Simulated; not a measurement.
# Si on the As site in BAs: how the atoms around it move

Si on the As site in BAs, a crystal with space group F4̄3m: charge state +1, in a supercell of 54 atoms. The atoms were relaxed with r²SCAN.

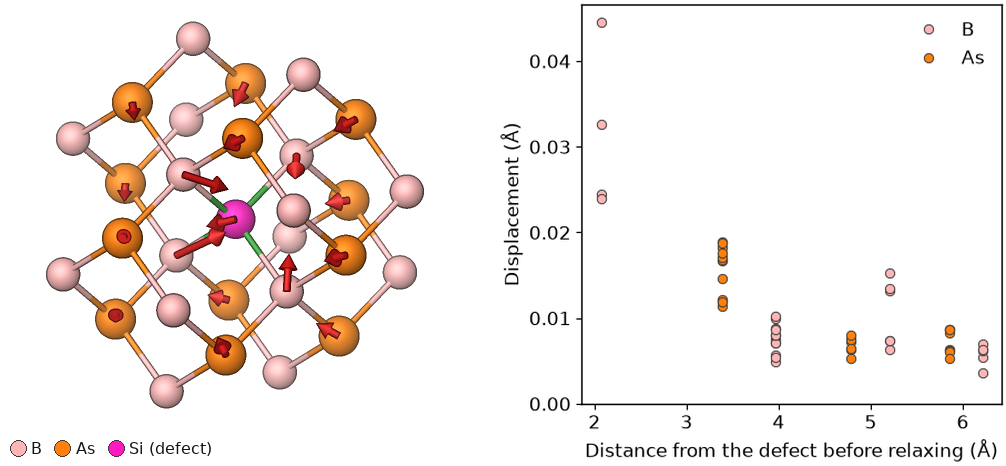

Left: the surroundings of the defect before relaxing, with arrows 34 times as long as the displacements. Right: how far each other atom moves.

The nearest neighbours of the Si atom are four B. Their distance from it shrinks from 2.07 to 2.04 Å on average. The largest displacement of another atom is 0.04 Å; beyond 5.1 Å, half the shortest distance between a defect and its periodic image, no atom moves by more than 0.02 Å.

Run time: 3.2 min on 8 threads of Arm Neoverse V2, shared host (relaxation of atoms, r2SCAN, SiB27As26, 54 atoms, charge +1, k-mesh 2×2×2, cutoff 500 eV).
